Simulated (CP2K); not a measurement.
# Near-edge X-ray absorption of 2-vinylpyrimidine by TDDFT, part 3 of 3

Wanted: line positions and strengths at the C K edge of 2-vinylpyrimidine.

CP2K 2026.2; core excitations of 2-vinylpyrimidine by linear-response TDDFT with core-valence separation.

So far. Step 4 (GW2X correction, C K edge): Against PBEh(45%) in aug-cc-pVDZ, the leading lines move by +5.97 eV (C1, to 286.23), +5.94 eV (C2, to 286.70), +5.43 eV (C3, to 287.55), +5.85 eV (C5, to 287.40) and +5.67 eV (C6, to 287.00). Step 6 (Another basis, C K edge): Against PBEh(45%) in aug-cc-pVDZ, the leading lines move by -0.33 eV (C1, to 279.93), -0.24 eV (C2, to 280.52), -0.22 eV (C3, to 281.90), -0.26 eV (C5, to 281.29) and -0.27 eV (C6, to 281.06).

**7. Another input, C K edge**

Level of this step: core excitations by linear-response TDDFT with core-valence separation, all-electron GAPW, PBEh(45%) (CP2K).

In this try the input is made faulty on purpose, to show what that does.

Contents of run.inp:

```
&GLOBAL
  PROJECT mol
  RUN_TYPE ENERGY
  PRINT_LEVEL LOW
  PREFERRED_DIAG_LIBRARY SCALAPACK
&END GLOBAL
&FORCE_EVAL
  &DFT
    BASIS_SET_FILE_NAME EMSL_BASIS_SETS
    POTENTIAL_FILE_NAME POTENTIAL
    AUTO_BASIS RI_XAS MEDIUM
    CHARGE 0
    &MGRID
      CUTOFF 300
      REL_CUTOFF 50
      NGRIDS 5
    &END MGRID
    &QS
      METHOD GAPW
    &END QS
    &POISSON
      PERIODIC NONE
      PSOLVER WAVELET
    &END POISSON
    &SCF
      SCF_GUESS ATOMIC
      EPS_SCF 1.0E-07
      MAX_SCF 60
    &END SCF
    &XC
      &XC_FUNCTIONAL
        &HYB_GGA_XC_PBEH
          _BETA 0.45
        &END HYB_GGA_XC_PBEH
      &END XC_FUNCTIONAL
      &HF
        FRACTION 0.45
        &MEMORY
          MAX_MEMORY 4800
        &END MEMORY
      &END HF
    &END XC
    &XAS_TDP
      &DONOR_STATES
        DEFINE_EXCITED BY_INDEX
        ATOM_LIST 1 2 3 5 6
        STATE_TYPES 1s 1s 1s 1s 1s
        N_SEARCH 8
        LOCALIZE
      &END DONOR_STATES
      TAMM_DANCOFF T
      N_EXCITED 30
      GRID C 150 200
      &KERNEL
        RI_REGION 3
        &XC_FUNCTIONAL
          &HYB_GGA_XC_PBEH
            _BETA 0.45
          &END HYB_GGA_XC_PBEH
        &END XC_FUNCTIONAL
        &EXACT_EXCHANGE
          FRACTION 0.45
        &END EXACT_EXCHANGE
      &END KERNEL
    &END XAS_TDP
    &LOCALIZE
    &END LOCALIZE
  &END DFT
  &SUBSYS
    &CELL
      ABC 10 10 10
      PERIODIC NONE
    &END CELL
    &TOPOLOGY
      &CENTER_COORDINATES
      &END CENTER_COORDINATES
    &END TOPOLOGY
    &COORD
      C    -2.726885    0.624017    0.010900
      C    -1.847381   -0.356545   -0.240773
      C    -0.389949   -0.225282   -0.100212
      N     0.125524    0.969511    0.277554
      C     1.455079    1.036050    0.390857
      C     2.288250   -0.057388    0.139036
      C     1.658051   -1.240503   -0.243968
      N     0.326443   -1.343234   -0.368256
      H    -2.385907    1.605348    0.340063
      H    -3.797416    0.461222   -0.106716
      H    -2.176909   -1.342975   -0.569479
      H     1.867208    2.002059    0.695534
      H     3.370129    0.011485    0.237362
      H     2.233763   -2.143765   -0.461903
    &END COORD
    &KIND C
      BASIS_SET aug-cc-pVDZ
      POTENTIAL ALL
    &END KIND
    &KIND N
      BASIS_SET aug-cc-pVDZ
      POTENTIAL ALL
    &END KIND
    &KIND H
      BASIS_SET aug-cc-pVDZ
      POTENTIAL ALL
    &END KIND
  &END SUBSYS
&END FORCE_EVAL
```

Started as:

```sh
> OMP_NUM_THREADS=2 cp2k.psmp -i run.inp -o run.out
```

Numbers of over 12 decimals in the logs are rounded to 6 here.

Output:

```text
 [... SCF ...]
 *** WARNING in pw/ps_wavelet_methods.F:234 :: Density non-zero on the ***
 *** edges of the unit cell: wrong results in WAVELET solver           ***
 *** WARNING in pw/ps_wavelet_methods.F:234 :: Density non-zero on the ***
 *** edges of the unit cell: wrong results in WAVELET solver           ***
 *** WARNING in pw/ps_wavelet_methods.F:234 :: Density non-zero on the ***
 *** edges of the unit cell: wrong results in WAVELET solver           ***
 *** WARNING in pw/ps_wavelet_methods.F:234 :: Density non-zero on the ***
[...]
Mulliken population analysis retricted to the associated MO(s) yields:
                                                  Spin  MO index     charge
                                                     1         7      0.985
    Calculations done:
    First singlet XAS excitation energy (eV):                280.762996
  !===========================================================================!
  !     End of TDDFPT driven X-rays absorption spectroscopy calculations      !
  !===========================================================================!
 ENERGY| Total FORCE_EVAL ( QS ) energy [hartree]           -341.390725
[key lines of the parts left out:]
Total energy:                                              -341.390725
```

Elapsed: 93 s, on 2 threads of Arm Neoverse V2, shared host; peak memory 2.5 GiB.

The input has a fault: the box is far too small for the diffuse states. Against PBEh(45%) in aug-cc-pVDZ, the leading lines stay where they were. The next line of C1 over the strength cut lies 1.02 eV higher, against 4.11.

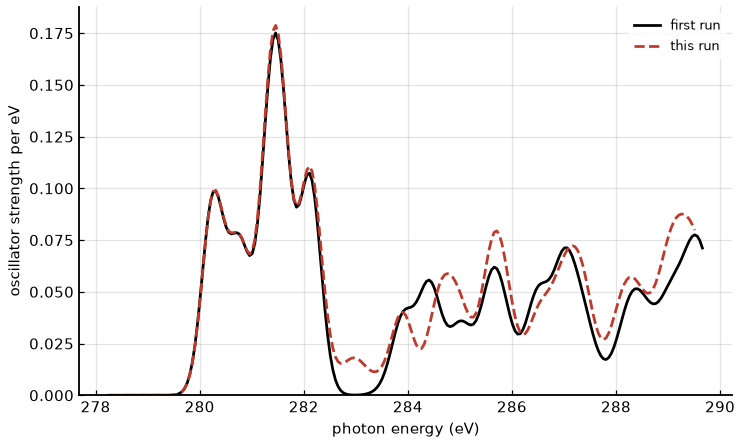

This run beside the first.

**8. The C K edge level by level**

```csv
level,exact exchange (%),C1 (eV),C2 (eV),C3 (eV),C5 (eV),C6 (eV)
PBEh(45%),45,280.26,280.76,282.12,281.55,281.33
PBEh(60%),60,284.25,284.89,286.03,285.41,285.49
PBEh(45%) + GW2X,45,286.23,286.70,287.55,287.40,287.00
```

Leading lines.

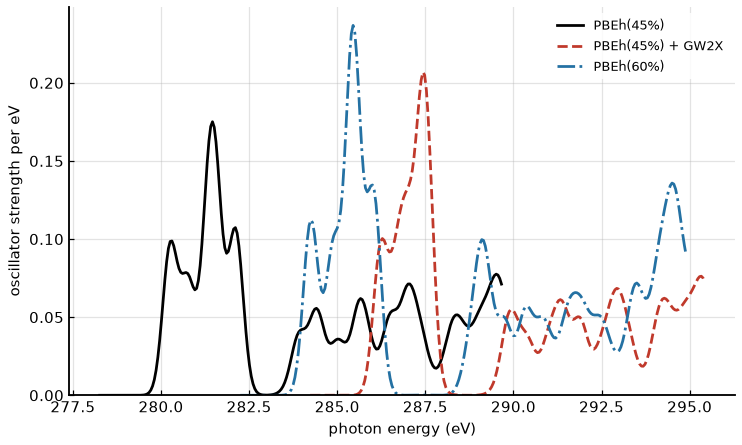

The spectrum at each level.

**9. Outcome**

* C 1s ionisation energy, PBEh(45%) + GW2X: C1 292.09, C2 292.09, C3 293.63, C5 293.48 and C6 292.23 eV
* C K edge, leading lines, PBEh(45%) + GW2X: C1 286.23 eV, C2 286.70 eV, C3 287.55 eV, C5 287.40 eV and C6 287.00 eV

**Reading.** At the C K edge the leading line of C1 moves from 280.3 eV (PBEh(45%)) to 284.2 eV (PBEh(60%)); with GW2X it lies at 286.2 eV (PBEh(45%)). At PBEh(45%) + GW2X the leading lines run from C1 (bonded to C and 2 H) to C3 (bonded to C and 2 N) over 1.32 eV. Lines are vertical, at one geometry, with no vibrational structure. GW2X ionisation energies and lines can be off by 1 to 2 eV either way, and a good line position may hide errors that cancel. Atoms with the same bonds but other surroundings in this conformer are left out. These values hold no scalar relativity, about 0.1 eV for C 1s. Rydberg lines, and the discretised continuum above threshold, depend on the basis and the box.

[Banner, clock and machine lines of the logs are left out without a mark of their own.]

[Logs are printed without paths, hosts, clocks, repeated set-up lines and the standing remarks that a program may print on its own settings, such as how far it seeks lower states.]

[Hosts, paths, dates, database ids (printed as entryN), source tags and the programs' standing remarks are cut or masked in the printed files.]
